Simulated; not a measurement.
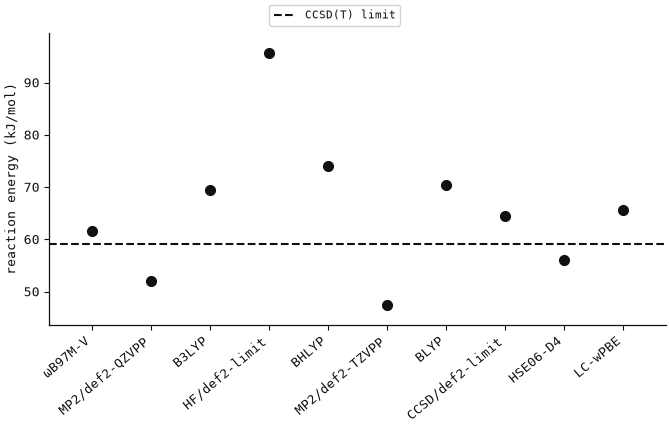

Electronic reaction energy of ZnSiH₃OF ([F][Zn][O][SiH3]) + C₂H₇N (CNC) → C₂H₉NOSiZn (C[N](C)[Zn][O][SiH3]) + HF (F) (SMILES in brackets) at several levels (functionals in def2-TZVPP unless a basis is named), isolated molecules at PBE0-D4 triple-zeta geometries, minima by their frequencies, no zero-point or thermal terms. The line is frozen-core CCSD(T) at the basis limit (MP2 extrapolated from triple and quadruple zeta, plus CCSD(T) less MP2 in a smaller set). Choice of cores on heavy atoms: Zn/Cu 3s3p. No dispersion term is added to B3LYP, BHLYP, BLYP and LC-wPBE. The distance of MP2/def2-QZVPP and MP2/def2-TZVPP to the limit includes basis error. The limit lies 4.7 kJ/mol from CCSD(T)/def2-TZVPP, so the line itself is uncertain by a part of that.

Q: What range do the values span, the line included?

A: From 47.4 kJ/mol (MP2/def2-TZVPP) to 95.7 kJ/mol (HF/def2-limit).

Q: Give the values.

A:
```csv
level,kJ/mol,less CCSD(T) limit
ωB97M-V,61.5,2.4
MP2/def2-QZVPP,51.9,−7.1
B3LYP,69.5,10.4
HF/def2-limit,95.7,36.6
BHLYP,74.1,15.0
MP2/def2-TZVPP,47.4,−11.7
BLYP,70.3,11.3
CCSD/def2-limit,64.4,5.3
HSE06-D4,56.0,−3.1
LC-wPBE,65.6,6.5
CCSD(T) limit,59.1,0.0
```

Known limits of this run: no scalar relativity up to krypton; one conformer of each flexible molecule.
